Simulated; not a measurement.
# The crystal structure of CaTiO₃

CaTiO₃ (space group I4/mcm, No. 140), with a = 5.340 Å and c = 15.525 Å. Cell and atoms were relaxed with PBEsol.

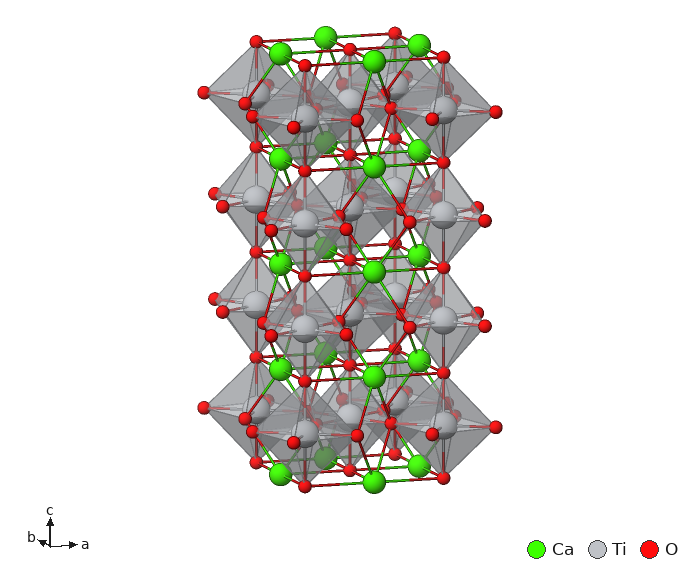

The Ti atoms sit inside the shaded polyhedra. The frame is the conventional cell. Atoms beyond the cell are drawn where they complete the neighbours of those inside.

Each Ca has eight O neighbours, 2.41–2.67 Å away. Around each Ti lie six O, at the corners of a regular octahedron, 1.94 Å away. The TiO₆ octahedra share corners with one another. The bonds link all atoms into one three-dimensional net.

The conventional cell holds 8 formula units in 442.7 Å³, which makes a density of 4.08 g/cm³. The structure was constructed for the calculation and doesn't come from an experiment.

The run (cell relaxation, PBEsol, CaTiO3, 20 atoms, k-mesh 6×6×6, cutoff 420 eV) took 89 s on 8 threads of Intel Xeon at 2.70GHz, shared host.
